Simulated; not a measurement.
**Geometry relaxation, with input and output: CH3Si**

The run: geometry relaxation of CH3Si, multiplicity 2. Method and program: r2SCAN/def2-SVP, UKS.

Figures and captions count atoms from 1; the log counts them from 0 in places.

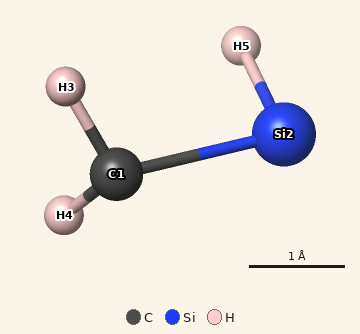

**Figure 1.** The starting structure (ball-and-stick view, seen at a tilt; atoms are numbered from 1 in the order of the input). Bond lengths as drawn: C–H 1.10 Å, C–Si 1.89 Å and H–Si 1.53 Å.

### Input
```yaml
crystal:
  periodic: [false, false, false]
  atoms:
    - {symbol: C, position_ang: [-0.093500, -0.366000, -0.370300]}
    - {symbol: Si, position_ang: [0.917300, 0.209800, 1.122300]}
    - {symbol: H, position_ang: [-1.156900, -0.410100, -0.102200]}
    - {symbol: H, position_ang: [-0.024000, 0.382000, -1.170800]}
    - {symbol: H, position_ang: [0.142200, 1.520000, 1.284000]}
basis:
  gaussian: {orbitals: def2-SVP}
magnetization: {spin_polarized: true, initial_magnetization: 1}
hamiltonian: {xc: r2scan}
relax: {}
```

Hardware: 1 thread of Arm Neoverse V2, 112 GiB of memory available, shared host.

Launch command:
```bash
dft run in.yaml --threads 1 --pin off --max-ram 3480MiB --events-out events.jsonl --progress --plain --runs-dir runs
```

### Output
```
The last accepted step is kept in runs//last_step.txt (removed where the run ends without a failure and the disk answers)
Functional definition: r2SCAN
  name "r2SCAN"
  parameter k0 = 0.174
  parameter k1 = 0.065
  parameter a1 = 4.9479
  exchange = r2scan_x(k0 = k0, k1 = k1, a1 = a1)
  correlation = r2scan_c
528 factors; their error is unknown
mean field evaluation 1: about -8942.1486 eV, gradient 4.3e1 eV
mean field evaluation 2: about -8880.0452 eV, gradient 8.2e1 eV
mean field evaluation 4: about -8946.8153 eV, gradient 2.5e1 eV
mean field evaluation 8: about -8954.7116 eV, gradient 2.6e-1 eV
mean field evaluation 16: about -8954.6722 eV, gradient 9.3e-3 eV
mean field evaluation 32: about -8953.5352 eV, gradient 4.7e0 eV
mean field -8954.67875838 eV, -329.0783746713 hartree, gradient 1.4e-5 eV, S^2 0.881961; 2 other end points of the search recorded, 0 dependent functions left out
the calculation of the forces begins
reference -8954.67876729 eV, -329.0783749985 hartree; 12, 11 occupied and 35, 36 virtual orbitals, 528 factors
relax step   1: F+E_penalty+E_count = -8954.67875838 eV  Δ(F+E_penalty+E_count) = +0.000e0 eV  max|allowed force component| = 1.543e0 eV/Å  Δτ_max = 0.0000 Å  (139 SCF iters, accepted)
these checks for a lower state are left out or cut short: starts, cluster_reference, orbital_swaps, neighbouring_geometries, increment
528 factors; their error is unknown
mean field -8954.91612176 eV, -329.0870976146 hartree, gradient 1.0e-5 eV, S^2 0.876035; 1 other end points of the search recorded, 0 dependent functions left out
the calculation of the forces begins
reference -8954.91613085 eV, -329.0870979486 hartree; 12, 11 occupied and 35, 36 virtual orbitals, 528 factors
relax step   2: F+E_penalty+E_count = -8954.91612176 eV  Δ(F+E_penalty+E_count) = -2.374e-1 eV  max|allowed force component| = 1.374e0 eV/Å  Δτ_max = 0.1973 Å  (61 SCF iters, accepted)
these checks for a lower state are left out or cut short: starts, cluster_reference, orbital_swaps, neighbouring_geometries, increment
528 factors; their error is unknown
mean field evaluation 64: about -8955.1736 eV, gradient 2.4e-2 eV
mean field -8955.13384407 eV, -329.0950987619 hartree, gradient 1.0e-5 eV, S^2 0.909106; 0 other end points of the search recorded, 0 dependent functions left out
the calculation of the forces begins
reference -8955.13385314 eV, -329.0950990950 hartree; 12, 11 occupied and 35, 36 virtual orbitals, 528 factors
relax step   3: F+E_penalty+E_count = -8955.13384407 eV  Δ(F+E_penalty+E_count) = -2.177e-1 eV  max|allowed force component| = 1.821e0 eV/Å  Δτ_max = 0.1964 Å  (40 SCF iters, accepted)
these checks for a lower state are left out or cut short: starts, cluster_reference, orbital_swaps, neighbouring_geometries, increment
528 factors; their error is unknown
mean field -8955.35497711 eV, -329.1032252511 hartree, gradient 2.2e-5 eV, S^2 0.870518; 0 other end points of the search recorded, 0 dependent functions left out
the calculation of the forces begins
reference -8955.35498607 eV, -329.1032255804 hartree; 12, 11 occupied and 35, 36 virtual orbitals, 528 factors
relax step   4: F+E_penalty+E_count = -8955.35497711 eV  Δ(F+E_penalty+E_count) = -2.211e-1 eV  max|allowed force component| = 2.083e0 eV/Å  Δτ_max = 0.1995 Å  (41 SCF iters, accepted)
these checks for a lower state are left out or cut short: starts, cluster_reference, orbital_swaps, neighbouring_geometries, increment
528 factors; their error is unknown
mean field -8955.45805681 eV, -329.1070133603 hartree, gradient 1.5e-5 eV, S^2 0.863836; 0 other end points of the search recorded, 0 dependent functions left out
the calculation of the forces begins
reference -8955.45806569 eV, -329.1070136867 hartree; 12, 11 occupied and 35, 36 virtual orbitals, 528 factors
relax step   5: F+E_penalty+E_count = -8955.45805681 eV  Δ(F+E_penalty+E_count) = -1.031e-1 eV  max|allowed force component| = 1.413e0 eV/Å  Δτ_max = 0.1936 Å  (44 SCF iters, accepted)
these checks for a lower state are left out or cut short: starts, cluster_reference, orbital_swaps, neighbouring_geometries, increment
528 factors; their error is unknown
mean field -8955.50314323 eV, -329.1086702555 hartree, gradient 2.2e-5 eV, S^2 0.797924; 0 other end points of the search recorded, 0 dependent functions left out
the calculation of the forces begins
reference -8955.50315206 eV, -329.1086705803 hartree; 12, 11 occupied and 35, 36 virtual orbitals, 528 factors
relax step   6: F+E_penalty+E_count = -8955.50314323 eV  Δ(F+E_penalty+E_count) = -4.509e-2 eV  max|allowed force component| = 1.506e0 eV/Å  Δτ_max = 0.1561 Å  (48 SCF iters, accepted)
these checks for a lower state are left out or cut short: starts, cluster_reference, orbital_swaps, neighbouring_geometries, increment
528 factors; their error is unknown
mean field evaluation 96: about -8955.4151 eV, gradient 5.5e0 eV
mean field -8955.58280261 eV, -329.1115976839 hartree, gradient 7.8e-6 eV, S^2 0.757156; 0 other end points of the search recorded, 0 dependent functions left out
the calculation of the forces begins
reference -8955.58281135 eV, -329.1115980050 hartree; 12, 11 occupied and 35, 36 virtual orbitals, 528 factors
relax step   7: F+E_penalty+E_count = -8955.58280261 eV  Δ(F+E_penalty+E_count) = -7.966e-2 eV  max|allowed force component| = 7.858e-1 eV/Å  Δτ_max = 0.2000 Å  (59 SCF iters, accepted)
these checks for a lower state are left out or cut short: starts, cluster_reference, orbital_swaps, neighbouring_geometries, increment
528 factors; their error is unknown
mean field -8955.64802929 eV, -329.1139947200 hartree, gradient 6.2e-6 eV, S^2 0.755885; 0 other end points of the search recorded, 0 dependent functions left out
the calculation of the forces begins
reference -8955.64803798 eV, -329.1139950397 hartree; 12, 11 occupied and 35, 36 virtual orbitals, 528 factors
relax step   8: F+E_penalty+E_count = -8955.64802929 eV  Δ(F+E_penalty+E_count) = -6.523e-2 eV  max|allowed force component| = 6.191e-1 eV/Å  Δτ_max = 0.1112 Å  (54 SCF iters, accepted)
these checks for a lower state are left out or cut short: starts, cluster_reference, orbital_swaps, neighbouring_geometries, increment
528 factors; their error is unknown
mean field -8955.69079417 eV, -329.1155663004 hartree, gradient 3.0e-5 eV, S^2 0.789792; 0 other end points of the search recorded, 0 dependent functions left out
the calculation of the forces begins
reference -8955.69080291 eV, -329.1155666217 hartree; 12, 11 occupied and 35, 36 virtual orbitals, 528 factors
relax step   9: F+E_penalty+E_count = -8955.69079417 eV  Δ(F+E_penalty+E_count) = -4.276e-2 eV  max|allowed force component| = 7.379e-1 eV/Å  Δτ_max = 0.1996 Å  (45 SCF iters, accepted)
these checks for a lower state are left out or cut short: starts, cluster_reference, orbital_swaps, neighbouring_geometries, increment
528 factors; their error is unknown
mean field evaluation 128: about -8955.7291 eV, gradient 2.3e0 eV
mean field -8955.71794272 eV, -329.1165639911 hartree, gradient 2.5e-5 eV, S^2 0.804970; 0 other end points of the search recorded, 0 dependent functions left out
the calculation of the forces begins
reference -8955.71795143 eV, -329.1165643115 hartree; 12, 11 occupied and 35, 36 virtual orbitals, 528 factors
relax step  10: F+E_penalty+E_count = -8955.71794272 eV  Δ(F+E_penalty+E_count) = -2.715e-2 eV  max|allowed force component| = 2.742e-1 eV/Å  Δτ_max = 0.0644 Å  (41 SCF iters, accepted)
these checks for a lower state are left out or cut short: starts, cluster_reference, orbital_swaps, neighbouring_geometries, increment
528 factors; their error is unknown
mean field -8955.72084939 eV, -329.1166708096 hartree, gradient 2.4e-5 eV, S^2 0.799629; 0 other end points of the search recorded, 0 dependent functions left out
the calculation of the forces begins
reference -8955.72085813 eV, -329.1166711307 hartree; 12, 11 occupied and 35, 36 virtual orbitals, 528 factors
relax step  11: F+E_penalty+E_count = -8955.72084939 eV  Δ(F+E_penalty+E_count) = -2.907e-3 eV  max|allowed force component| = 3.667e-2 eV/Å  Δτ_max = 0.0180 Å  (42 SCF iters, accepted)
these checks for a lower state are left out or cut short: starts, cluster_reference, orbital_swaps, neighbouring_geometries, increment
528 factors; their error is unknown
mean field -8955.72096381 eV, -329.1166750141 hartree, gradient 1.7e-5 eV, S^2 0.800088; 0 other end points of the search recorded, 0 dependent functions left out
the calculation of the forces begins
reference -8955.72097254 eV, -329.1166753350 hartree; 12, 11 occupied and 35, 36 virtual orbitals, 528 factors
relax step  12: F+E_penalty+E_count = -8955.72096381 eV  Δ(F+E_penalty+E_count) = -1.144e-4 eV  max|allowed force component| = 5.036e-3 eV/Å  Δτ_max = 0.0058 Å  (34 SCF iters, accepted)
528 factors; their error is unknown
mean field evaluation 160: about -8955.7584 eV, gradient 1.1e-1 eV
```

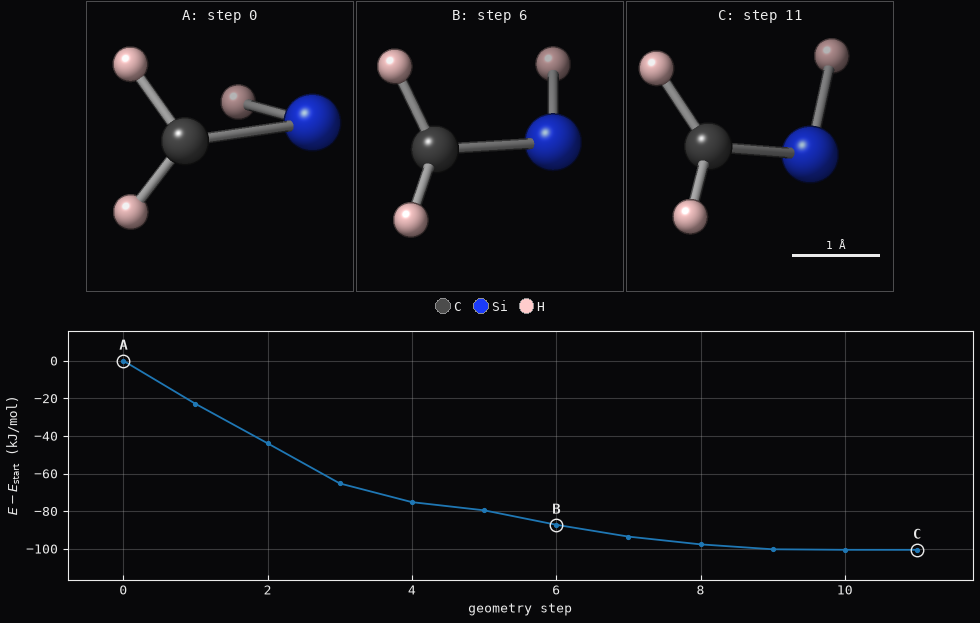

**Figure 2.** Frames of the relaxation (ball-and-stick view, seen at a tilt) above the curves, on which the letters mark them (the first geometry is step 0 here and step 1 in the log).

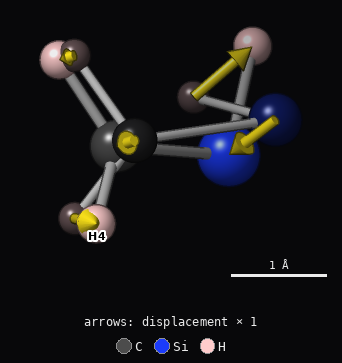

**Figure 3.** Start (faint) and end (solid) with the displacements as yellow arrows, at true length (ball-and-stick view, seen at a tilt). The two geometries are laid on each other by the best rigid fit. The energy falls by 100.6 kJ/mol in 11 geometry steps. The largest force component goes from 1.5 to 0.005 eV/Å. The largest moves after the best rigid fit, 0.82 Å, are those of H4 and H5. Largest moves by element: H 0.82 Å, Si 0.71 Å, C 0.34 Å. Distances before and after: C1–Si2 1.892 → 1.719 Å, Si2–H5 1.531 → 1.502 Å. Among the angles that change: C1–Si2–H5 94.2° → 121.6°, Si2–C1–H4 109.5° → 123.4°, Si2–C1–H3 109.7° → 120.9°. (Atoms are counted from 1 in the order of the input.)

```
mean field -8955.72096381 eV, -329.1166750141 hartree, gradient 1.6e-5 eV, S^2 0.800088; 3 other end points of the search recorded, 0 dependent functions left out
the calculation of the forces begins
reference -8955.72097254 eV, -329.1166753350 hartree; 12, 11 occupied and 35, 36 virtual orbitals, 528 factors
Total energy: -8955.72097254 eV, -329.1166753350 hartree
Atom 0 at    -0.188925    -0.030196    -0.424736 Å, force     0.004229     0.000404    -0.002023 eV/Å
Atom 1 at     0.803574     0.732226     0.753772 Å, force    -0.005036     0.000325    -0.000325 eV/Å
Atom 2 at    -1.260199    -0.188199    -0.241906 Å, force     0.001188     0.002818     0.004404 eV/Å
Atom 3 at     0.185653    -0.387140    -1.388680 Å, force    -0.000275    -0.002970    -0.003643 eV/Å
Atom 4 at     0.244996     1.209009     2.064551 Å, force    -0.000106    -0.000577     0.001587 eV/Å
Dipole moment:     0.045671     0.039285     0.063560 e Å
```

### Trajectory as extended XYZ (Å, eV, eV/Å), 12 frames, from step=1 to step=12
```
5
Properties=species:S:1:pos:R:3:forces:R:3 step=1 energy=-8954.67876
C    -0.0935   -0.3660   -0.3703    0.0930   1.5431   1.2565
Si    0.9173    0.2098    1.1223    0.2074  -0.6801  -0.3927
H    -1.1569   -0.4101   -0.1022   -0.3423  -0.5850  -0.1101
H    -0.0240    0.3820   -1.1708    0.2542  -0.3316  -0.7248
H     0.1422    1.5200    1.2840   -0.2124   0.0536  -0.0289
5
Properties=species:S:1:pos:R:3:forces:R:3 step=2 energy=-8954.91612
C    -0.1267   -0.2178   -0.2926   -0.3593   0.9803  -0.9408
Si    0.9934    0.2333    1.1517   -0.4787  -0.0486  -0.8410
H    -1.2168   -0.4498   -0.1332    0.7159   0.1061  -0.0003
H    -0.0009    0.2762   -1.3357    0.1062  -1.0264   1.3736
H     0.1361    1.4938    1.3729    0.0159  -0.0114   0.4085
5
Properties=species:S:1:pos:R:3:forces:R:3 step=3 energy=-8955.13384
C    -0.1580   -0.1479   -0.3070    0.0824   0.9251  -1.2094
Si    1.0199    0.2989    1.0743   -0.7797   0.2649  -0.7778
H    -1.2346   -0.4077   -0.1410    0.5814   0.1686  -0.0262
H     0.0417    0.1114   -1.4311   -0.0973  -0.8662   1.8212
H     0.1161    1.4811    1.5678    0.2131  -0.4923   0.1921
5
Properties=species:S:1:pos:R:3:forces:R:3 step=4 energy=-8955.35498
C    -0.1928   -0.0123   -0.3200    0.6501  -0.1208  -2.0208
Si    1.0327    0.3731    0.9681   -0.9541   0.6271  -0.0342
H    -1.2320   -0.3516   -0.1356    0.2426   0.1912   0.0189
H     0.0935   -0.0788   -1.4625   -0.4980  -0.1104   2.0830
H     0.0837    1.4053    1.7131    0.5593  -0.5872  -0.0470
5
Properties=species:S:1:pos:R:3:forces:R:3 step=5 energy=-8955.45806
C    -0.1706   -0.0303   -0.3751    0.2174   0.3478  -1.0714
Si    1.0254    0.5206    0.8757   -1.1975   0.0723   0.2575
H    -1.2463   -0.2296   -0.1531    0.6018  -0.1692   0.0157
H     0.1055   -0.2397   -1.4681   -0.3110   0.1405   1.4135
H     0.0711    1.3147    1.8837    0.6893  -0.3914  -0.6153
5
Properties=species:S:1:pos:R:3:forces:R:3 step=6 energy=-8955.50314
C    -0.1832    0.1194   -0.4175   -0.9139  -1.5056  -1.3516
Si    0.9554    0.4931    0.8312   -0.3865   0.8721   1.3258
H    -1.2114   -0.2681   -0.1362    0.8495   0.5223  -0.1451
H     0.1299   -0.3046   -1.4127   -0.2803   0.5294   0.6324
H     0.0945    1.2960    1.8982    0.7313  -0.4182  -0.4614
5
Properties=species:S:1:pos:R:3:forces:R:3 step=7 energy=-8955.58280
C    -0.1901    0.0155   -0.4642    0.0174   0.1929   0.7858
Si    0.8021    0.5263    0.8863    0.2858   0.1409  -0.6838
H    -1.2053   -0.3075   -0.1986   -0.2338   0.1302  -0.1740
H     0.1377   -0.2780   -1.4668    0.1837  -0.1402   0.1444
H     0.2406    1.3795    2.0063   -0.2532  -0.3237  -0.0724
5
Properties=species:S:1:pos:R:3:forces:R:3 step=8 energy=-8955.64803
C    -0.1810    0.0350   -0.4492    0.2445  -0.0696   0.2163
Si    0.8812    0.5702    0.8341   -0.6191   0.1955  -0.0711
H    -1.2135   -0.2415   -0.1715    0.0873   0.1038  -0.0628
H     0.1351   -0.3291   -1.4409   -0.0067   0.0793   0.2625
H     0.1633    1.3011    1.9905    0.2939  -0.3091  -0.3449
5
Properties=species:S:1:pos:R:3:forces:R:3 step=9 energy=-8955.69079
C    -0.2088   -0.0150   -0.4420   -0.1227  -0.2760  -0.2650
Si    0.7620    0.7074    0.7515    0.7379   0.2605   0.1722
H    -1.2678   -0.1943   -0.2199   -0.0595  -0.0875  -0.2756
H     0.2287   -0.3798   -1.3833   -0.3347   0.0369   0.1289
H     0.2710    1.2175    2.0567   -0.2210   0.0661   0.2395
5
Properties=species:S:1:pos:R:3:forces:R:3 step=10 energy=-8955.71794
C    -0.1908   -0.0295   -0.4198    0.1127   0.0520   0.0571
Si    0.8166    0.7416    0.7524   -0.2742  -0.1286  -0.1205
H    -1.2668   -0.1879   -0.2497    0.0994   0.0430   0.0532
H     0.1841   -0.3902   -1.3833    0.0071   0.0118   0.0074
H     0.2420    1.2017    2.0634    0.0550   0.0218   0.0027
5
Properties=species:S:1:pos:R:3:forces:R:3 step=11 energy=-8955.72085
C    -0.1912   -0.0307   -0.4241   -0.0059  -0.0143  -0.0287
Si    0.8006    0.7332    0.7524    0.0176   0.0190   0.0367
H    -1.2630   -0.1900   -0.2462    0.0010   0.0021   0.0058
H     0.1887   -0.3867   -1.3867   -0.0101  -0.0009   0.0007
H     0.2499    1.2099    2.0675   -0.0026  -0.0059  -0.0144
5
Properties=species:S:1:pos:R:3:forces:R:3 step=12 energy=-8955.72096
C    -0.1889   -0.0302   -0.4247    0.0042   0.0004  -0.0020
Si    0.8036    0.7322    0.7538   -0.0050   0.0003  -0.0003
H    -1.2602   -0.1882   -0.2419    0.0012   0.0028   0.0044
H     0.1857   -0.3871   -1.3887   -0.0003  -0.0030  -0.0036
H     0.2450    1.2090    2.0646   -0.0001  -0.0006   0.0016
```

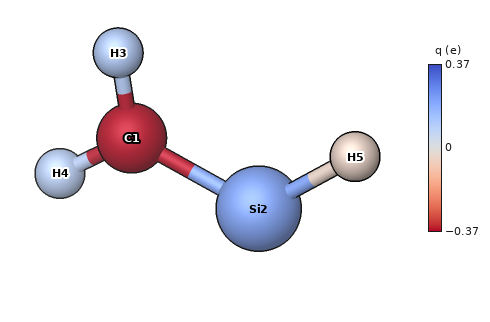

**Figure 4.** Mulliken charges, as the colour of each atom (ball-and-stick view, seen at a tilt; atoms are numbered from 1 in the order of the input). By element: C −0.36, Si +0.20 and H −0.04 to +0.10 e.

### Key numbers

```json
{"quantity": "outcome", "value": "converged"}
{"quantity": "total energy", "value": "−329.116675 hartree"}
{"quantity": "basis functions", "value": "47"}
{"quantity": "largest force", "value": "0.005 eV/Å"}
{"quantity": "⟨S²⟩", "value": "0.800"}
{"quantity": "SCF solution under orbital rotations", "value": "stable"}
{"quantity": "dipole moment", "value": "0.42 D"}
{"quantity": "wall time", "value": "44 s"}
{"quantity": "peak memory", "value": "0.14 GiB"}
```
